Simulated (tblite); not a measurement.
Geometry relaxation, with input and output: BSi2H5O4 (part 1 of 2)

The run: geometry relaxation of BSi2H5O4. Method and program: GFN2-xTB geometry optimisation, gas phase (tblite 0.8.0).

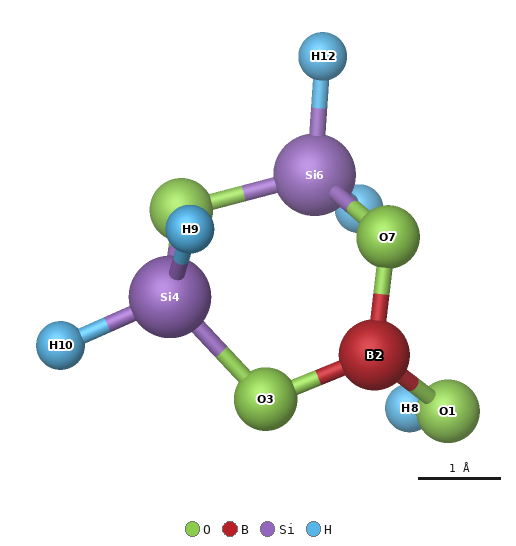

The starting structure (ball-and-stick view, seen at a tilt; atoms are numbered from 1 in the order of the input). Bond lengths as drawn: B–O 1.44 to 1.48 Å, H–O 1.00 Å, H–Si 1.45 to 1.48 Å and O–Si 1.70 to 1.74 Å.

**Input file**
```
{"job": {"kind": "relax", "xc": "GFN2-xTB", "basis": "xTB"}, "charge": 0, "multiplicity": 1}
O      2.372151    -0.781244     0.614379
B      0.960085    -0.597363     1.005080
O      0.067064    -1.575339     0.427070
Si    -1.462415    -0.856829     0.027075
O     -1.165498     0.385244    -1.152226
Si     0.042657     1.373939    -0.482618
O      0.534732     0.800941     1.059534
H      2.349008    -0.781200    -0.383925
H     -2.083658    -0.169944     1.142991
H     -2.325515    -1.881055    -0.591574
H      1.217563     1.373878    -1.380907
H     -0.526317     2.722664    -0.287730
```

The first line tells a small driver script what to run in tblite; the rest is the geometry in Å.

Run as:
```bash
OMP_NUM_THREADS=1 python <driver script> task.json out
```

**What the program printed**
```
step      E/eV     max force
  0    -647.16799    3.619
  1    -647.77599    2.694
  2    -648.30550    1.424
  3    -648.38987    0.784
  4    -648.46677    0.603
  5    -648.51252    0.699
  6    -648.57405    0.652
  7    -648.63186    0.662
  8    -648.67477    0.502
  9    -648.70801    0.582
 10    -648.74234    0.695
 11    -648.78951    0.675
 12    -648.84821    0.666
 13    -648.91308    0.661
 14    -648.96653    0.632
 15    -649.01070    0.748
 16    -649.06352    0.865
 17    -649.14103    0.971
 18    -649.22654    0.980
 19    -649.28238    0.744
 20    -649.30976    0.798
 21    -649.35168    0.475
 22    -649.37645    0.465
 23    -649.41866    0.573
 24    -649.45037    0.672
 25    -649.50912    0.938
 26    -649.55460    0.556
 27    -649.58512    0.526
 28    -649.60008    0.577
 29    -649.61817    0.419
 30    -649.64032    0.344
 31    -649.65566    0.352
 32    -649.66913    0.259
 33    -649.67578    0.165
 34    -649.67987    0.151
 35    -649.68429    0.208
 36    -649.69128    0.265
 37    -649.69984    0.386
 38    -649.71148    0.404
 39    -649.72375    0.285
 40    -649.73262    0.249
 41    -649.73782    0.194
 42    -649.74318    0.225
 43    -649.74720    0.180
 44    -649.75233    0.205
 45    -649.75714    0.175
 46    -649.76067    0.213
 47    -649.76375    0.227
 48    -649.76865    0.218
 49    -649.77578    0.270
 50    -649.78372    0.234
 51    -649.78849    0.131
 52    -649.78969    0.075
 53    -649.79035    0.084
 54    -649.79077    0.059
 55    -649.79143    0.048
 56    -649.79170    0.042
 57    -649.79198    0.033
 58    -649.79211    0.033
 59    -649.79222    0.028
 60    -649.79234    0.027
 61    -649.79250    0.031
 62    -649.79271    0.029
 63    -649.79295    0.038
 64    -649.79317    0.043
 65    -649.79331    0.032
 66    -649.79340    0.021
 67    -649.79346    0.021
 68    -649.79356    0.031
 69    -649.79372    0.048
 70    -649.79394    0.056
 71    -649.79415    0.059
 72    -649.79429    0.030
 73    -649.79440    0.025
 74    -649.79452    0.033
 75    -649.79467    0.028
 76    -649.79478    0.028
 77    -649.79484    0.016
 78    -649.79487    0.010
 79    -649.79488    0.009
 80    -649.79489    0.009
 81    -649.79490    0.010
 82    -649.79491    0.007
```

**Trajectory as extended XYZ (Å, eV, eV/Å), 29 frames, from step=0 to step=82**
```
12
Properties=species:S:1:pos:R:3:forces:R:3 step=0 energy=-647.16799
O     2.3722   -0.7812    0.6144   -2.2210   0.2470  -0.3800
B     0.9601   -0.5974    1.0051    0.5730   0.6830  -3.5070
O     0.0671   -1.5753    0.4271   -0.8270   2.9540   1.3310
Si   -1.4624   -0.8568    0.0271    0.7270  -0.3650  -1.2020
O    -1.1655    0.3852   -1.1522    1.2830  -0.7330   2.5470
Si    0.0427    1.3739   -0.4826   -0.1370   0.0180   0.4300
O     0.5347    0.8009    1.0595   -0.0940  -1.9580  -1.5560
H     2.3490   -0.7812   -0.3839    0.2410  -0.2710   1.6990
H    -2.0837   -0.1699    1.1430    0.0250  -0.1310   0.1380
H    -2.3255   -1.8811   -0.5916    0.6690   0.3560   0.0880
H     1.2176    1.3739   -1.3809   -0.3760  -0.1750   0.1760
H    -0.5263    2.7227   -0.2877    0.1370  -0.6260   0.2350
12
Properties=species:S:1:pos:R:3:forces:R:3 step=3 energy=-648.38987
O     2.2873   -0.7766    0.6199    0.0840  -0.1790   0.2660
B     0.9613   -0.5530    0.8261   -0.2960   0.2650  -0.4150
O     0.0101   -1.4489    0.4881   -0.4150  -0.4270   0.1530
Si   -1.4431   -0.8689    0.0029   -0.5310   0.1360   0.4870
O    -1.0944    0.3524   -1.0320    0.2680  -0.0310   0.0910
Si    0.0493    1.3790   -0.4535    0.2060   0.3440  -0.1700
O     0.5292    0.7374    0.9698    0.1570   0.7560  -0.1400
H     2.3725   -0.8024   -0.3268    0.5580  -0.3240  -0.2230
H    -2.0782   -0.1896    1.1384   -0.0700  -0.2620  -0.0120
H    -2.2850   -1.8681   -0.5949    0.3020  -0.1560  -0.2770
H     1.1928    1.3629   -1.3724   -0.1590  -0.0780  -0.0800
H    -0.5220    2.6894   -0.2684   -0.1040  -0.0440   0.3210
12
Properties=species:S:1:pos:R:3:forces:R:3 step=6 energy=-648.57405
O     2.2664   -0.7986    0.6232   -0.5510  -0.0050  -0.2780
B     0.9209   -0.5173    0.7444    0.3330  -0.1670   0.4520
O    -0.0444   -1.4536    0.5292    0.1780   0.4790   0.1390
Si   -1.4933   -0.8607    0.0385    0.2110   0.0010  -0.3010
O    -1.0506    0.3399   -0.9941   -0.2810  -0.0400  -0.1020
Si    0.0653    1.4217   -0.4776   -0.2120  -0.0540  -0.0320
O     0.5604    0.8030    0.9370    0.2820  -0.3120  -0.1060
H     2.4586   -0.8554   -0.3143    0.3360  -0.2710   0.2230
H    -2.1036   -0.2172    1.1601   -0.4430   0.1160   0.4630
H    -2.2341   -1.8887   -0.6380    0.1560  -0.0980  -0.2340
H     1.1754    1.3521   -1.3949    0.1700   0.0720  -0.4420
H    -0.5411    2.6884   -0.2164   -0.1800   0.2770   0.2190
12
Properties=species:S:1:pos:R:3:forces:R:3 step=9 energy=-648.70801
O     2.2138   -0.8286    0.5953    0.5020  -0.2340   0.1780
B     0.9132   -0.5012    0.7304    0.1290   0.0150   0.1900
O    -0.0781   -1.4088    0.5827   -0.1030   0.1800   0.1420
Si   -1.5239   -0.8498    0.0525   -0.0020   0.0600   0.1120
O    -1.0493    0.3345   -0.9797   -0.3260   0.2870  -0.0950
Si    0.0588    1.4553   -0.5044   -0.0390  -0.1210   0.0600
O     0.6198    0.8367    0.8919   -0.0150  -0.0280  -0.2060
H     2.5751   -0.9393   -0.2772    0.0090  -0.1950   0.0020
H    -2.1768   -0.2386    1.2194   -0.1180  -0.1890  -0.2860
H    -2.1641   -1.9143   -0.7039    0.2070   0.1980   0.0300
H     1.1678    1.3551   -1.4657   -0.3300   0.2080  -0.0930
H    -0.5765    2.7127   -0.1441    0.0850  -0.1810  -0.0330
12
Properties=species:S:1:pos:R:3:forces:R:3 step=12 energy=-648.84821
O     2.2364   -0.9121    0.5953    0.0990  -0.1950   0.5160
B     0.9598   -0.4928    0.7646    0.1230  -0.0340  -0.6530
O    -0.1176   -1.3082    0.6793    0.1560  -0.3140   0.1860
Si   -1.5475   -0.8179    0.0703   -0.0160   0.1490  -0.0300
O    -1.1329    0.3872   -0.9799   -0.0470   0.0840   0.3750
Si    0.0294    1.4670   -0.5319   -0.0480   0.1530  -0.2440
O     0.6996    0.8507    0.8046    0.3330   0.2180   0.0730
H     2.7021   -1.0784   -0.2189   -0.3310   0.0030   0.0970
H    -2.2978   -0.2974    1.2328    0.0120  -0.1480  -0.4490
H    -2.0399   -1.8998   -0.7734    0.0910   0.1760   0.1230
H     1.0875    1.4093   -1.5755   -0.5400   0.1670   0.1460
H    -0.5991    2.7061   -0.0701    0.1680  -0.2570  -0.1400
12
Properties=species:S:1:pos:R:3:forces:R:3 step=15 energy=-649.01070
O     2.2808   -1.0334    0.6684   -0.6870  -0.0220   0.2950
B     1.0246   -0.4896    0.7137   -0.0790  -0.0670   0.1820
O    -0.1367   -1.2026    0.8070    0.3030  -0.2420  -0.3300
Si   -1.5476   -0.7815    0.0883    0.3450  -0.2040   0.1470
O    -1.2355    0.4682   -0.9213    0.1120  -0.0890   0.1720
Si   -0.0077    1.4823   -0.5632    0.0660   0.0850   0.1390
O     0.8289    0.8640    0.6788    0.5550  -0.0230  -0.3950
H     2.7717   -1.2238   -0.1251   -0.2020   0.1410   0.0510
H    -2.4268   -0.3860    1.1674   -0.1410   0.0610   0.0300
H    -1.8891   -1.8457   -0.8216   -0.0640  -0.1980  -0.1080
H     0.9130    1.5000   -1.6789   -0.0610   0.0540  -0.3360
H    -0.5958    2.6617   -0.0162   -0.1460   0.5040   0.1530
12
Properties=species:S:1:pos:R:3:forces:R:3 step=18 energy=-649.22654
O     2.2206   -1.1929    0.7899   -0.0880  -0.2840  -0.1830
B     1.0735   -0.4863    0.6504    0.1140   0.2970   0.8560
O    -0.1004   -1.1255    0.8923   -0.2380   0.1520  -0.3490
Si   -1.4980   -0.7893    0.1343   -0.4840  -0.1750  -0.0320
O    -1.3072    0.5434   -0.7891    0.3830  -0.0030   0.1370
Si   -0.0297    1.5322   -0.5732    0.2320   0.1720   0.0570
O     1.0756    0.8689    0.4423   -0.4140  -0.4850  -0.7440
H     2.7803   -1.3460    0.0342    0.1570   0.2800   0.1180
H    -2.5819   -0.4861    1.0730    0.3390  -0.0940   0.0000
H    -1.7227   -1.8068   -0.8801    0.0180  -0.1510   0.0640
H     0.6762    1.6153   -1.8445   -0.1200   0.0460  -0.0730
H    -0.6064    2.6868    0.0676    0.1020   0.2450   0.1490
12
Properties=species:S:1:pos:R:3:forces:R:3 step=21 energy=-649.35168
O     2.1752   -1.2628    0.8059   -0.1410  -0.1460   0.1590
B     1.0843   -0.4661    0.6901   -0.1250  -0.4510  -0.0620
O    -0.1098   -1.0955    0.8886   -0.1070   0.1460   0.2010
Si   -1.5155   -0.8088    0.1388   -0.0450   0.1110  -0.2610
O    -1.2848    0.5550   -0.7343    0.0090   0.0960  -0.0400
Si   -0.0228    1.5706   -0.5762   -0.0780   0.1340  -0.2640
O     1.1302    0.8354    0.3146   -0.0670  -0.0960  -0.0960
H     2.8004   -1.3500    0.0966    0.2660   0.3940   0.0110
H    -2.6034   -0.5172    1.0638    0.1970  -0.0970   0.0710
H    -1.6773   -1.8202   -0.8980   -0.0460  -0.0830   0.1090
H     0.6082    1.6474   -1.9036   -0.2010   0.1260   0.2120
H    -0.6048    2.7259    0.1110    0.3370  -0.1330  -0.0400
12
Properties=species:S:1:pos:R:3:forces:R:3 step=24 energy=-649.45037
O     2.1507   -1.3441    0.8400   -0.0150   0.2440  -0.5200
B     1.0853   -0.5061    0.6946   -0.2760  -0.0350  -0.3520
O    -0.1450   -1.0308    0.9356    0.0140  -0.2100   0.2160
Si   -1.5217   -0.7956    0.1076    0.2230   0.0530   0.2410
O    -1.2947    0.5925   -0.7006   -0.3880   0.1000  -0.3650
Si   -0.0238    1.5931   -0.5986    0.2500  -0.4190   0.3310
O     1.1555    0.7699    0.1896    0.1440  -0.2120   0.0780
H     2.8415   -1.2981    0.1661   -0.1810   0.3130   0.5670
H    -2.5946   -0.5661    1.0495   -0.0340  -0.0290   0.1570
H    -1.6396   -1.8323   -0.8945   -0.0340  -0.1380  -0.1150
H     0.5089    1.7067   -1.9269    0.1140   0.1620  -0.4050
H    -0.5426    2.7245    0.1347    0.1810   0.1710   0.1680
12
Properties=species:S:1:pos:R:3:forces:R:3 step=27 energy=-649.58512
O     2.0964   -1.3874    0.8182    0.3160   0.0500  -0.4120
B     1.0365   -0.5737    0.6518    0.0340   0.2350  -0.0110
O    -0.1924   -1.0017    1.0058    0.0310  -0.2310  -0.1660
Si   -1.5136   -0.7751    0.0869   -0.2110  -0.2010   0.0020
O    -1.3310    0.6329   -0.7148    0.0320  -0.1620   0.0170
Si    0.0056    1.5726   -0.6008   -0.1440   0.0330  -0.1710
O     1.1792    0.6652    0.0734   -0.0320   0.0740   0.0140
H     2.8759   -1.1555    0.2950   -0.2670   0.0480   0.4500
H    -2.5569   -0.6161    1.0717   -0.1580   0.0490   0.0990
H    -1.6261   -1.8733   -0.8906    0.0670   0.3380   0.1410
H     0.4297    1.7862   -1.9757    0.0710   0.0130   0.0050
H    -0.4237    2.7394    0.1762    0.2610  -0.2470   0.0310
12
Properties=species:S:1:pos:R:3:forces:R:3 step=30 energy=-649.64032
O     2.0750   -1.3841    0.7644    0.3340  -0.0420  -0.0510
B     1.0108   -0.5712    0.6426    0.0560  -0.0780  -0.1440
O    -0.2077   -1.0521    0.9877    0.1590   0.1370  -0.2730
Si   -1.5424   -0.7905    0.0911    0.0740   0.1670   0.1990
O    -1.3205    0.6074   -0.7346   -0.0250  -0.1040   0.1110
Si    0.0023    1.5689   -0.6192   -0.1000  -0.0950  -0.1410
O     1.1695    0.6629    0.0680   -0.1940   0.1000   0.1260
H     2.8875   -1.0738    0.3514   -0.1950   0.0280   0.2360
H    -2.5492   -0.6087    1.1161   -0.1430   0.0590  -0.0220
H    -1.6396   -1.8680   -0.8795   -0.0720   0.0570  -0.0900
H     0.4557    1.7933   -1.9868   -0.0200  -0.0080   0.0670
H    -0.3616    2.7296    0.1960    0.1250  -0.2210  -0.0180
12
Properties=species:S:1:pos:R:3:forces:R:3 step=33 energy=-649.67578
O     2.0869   -1.3865    0.7415    0.1190   0.1000   0.0000
B     1.0149   -0.5803    0.6219    0.0630  -0.0100  -0.0420
O    -0.1963   -1.0807    0.9520    0.0540   0.0610  -0.1070
Si   -1.5534   -0.7851    0.1143   -0.0560  -0.0370   0.0240
O    -1.3361    0.5867   -0.7494   -0.0330   0.0660   0.0580
Si   -0.0182    1.5441   -0.6441    0.1340  -0.0580   0.0540
O     1.1443    0.6786    0.0992   -0.0310  -0.1300   0.0030
H     2.8954   -1.0139    0.3890    0.0570   0.0100   0.1070
H    -2.5656   -0.5929    1.1353   -0.0320   0.0700  -0.0240
H    -1.6598   -1.8422   -0.8756   -0.1400  -0.0330  -0.0810
H     0.4748    1.7975   -1.9865   -0.0600  -0.0770  -0.0590
H    -0.3071    2.6884    0.1995   -0.0730   0.0380   0.0670
12
Properties=species:S:1:pos:R:3:forces:R:3 step=36 energy=-649.69128
O     2.1057   -1.3891    0.7484   -0.0190   0.0430   0.0880
B     1.0311   -0.5924    0.6028   -0.0480  -0.0710   0.0290
O    -0.1842   -1.0767    0.9240   -0.1140  -0.2350   0.0480
Si   -1.5623   -0.7874    0.1237   -0.0270   0.0030  -0.2430
O    -1.3505    0.5969   -0.7281    0.0580   0.0670   0.0570
Si   -0.0107    1.5315   -0.6474   -0.1170   0.1460   0.0060
O     1.1503    0.6576    0.0792    0.1760   0.1220  -0.1190
H     2.9117   -0.9824    0.4428    0.2570   0.0330   0.0080
H    -2.5856   -0.5834    1.1307    0.0270   0.0330   0.0220
H    -1.6836   -1.8342   -0.8888   -0.1160   0.0690   0.0650
H     0.4450    1.7977   -2.0075   -0.0700  -0.1230   0.0860
H    -0.2871    2.6756    0.2173   -0.0070  -0.0870  -0.0460
12
Properties=species:S:1:pos:R:3:forces:R:3 step=39 energy=-649.72375
O     2.1514   -1.3611    0.7694   -0.0140  -0.0700   0.1590
B     1.0445   -0.6242    0.5588   -0.0130   0.1050   0.0280
O    -0.1721   -1.1301    0.8450   -0.0850  -0.2670  -0.0530
Si   -1.5866   -0.7973    0.1108    0.1770   0.2200   0.0130
O    -1.3510    0.6198   -0.6714   -0.1360   0.0180  -0.1040
Si    0.0045    1.5282   -0.6439   -0.1420  -0.0370   0.0160
O     1.1775    0.6276    0.0278    0.0290   0.0690  -0.0440
H     2.9581   -0.8929    0.5598    0.0920  -0.0230  -0.0160
H    -2.5992   -0.5461    1.1262    0.1330  -0.0660   0.0160
H    -1.7823   -1.8206   -0.9046   -0.0740   0.0190  -0.0120
H     0.3853    1.7616   -2.0262    0.0060  -0.0250  -0.0070
H    -0.2504    2.6490    0.2454    0.0270   0.0560   0.0050
```

Timing: the GFN2-xTB geometry optimisation behind this (12 atoms in its input) took 3.3 s (wall time) on one thread of Intel Xeon Platinum 8259CL. The host was shared, so the time is rough.
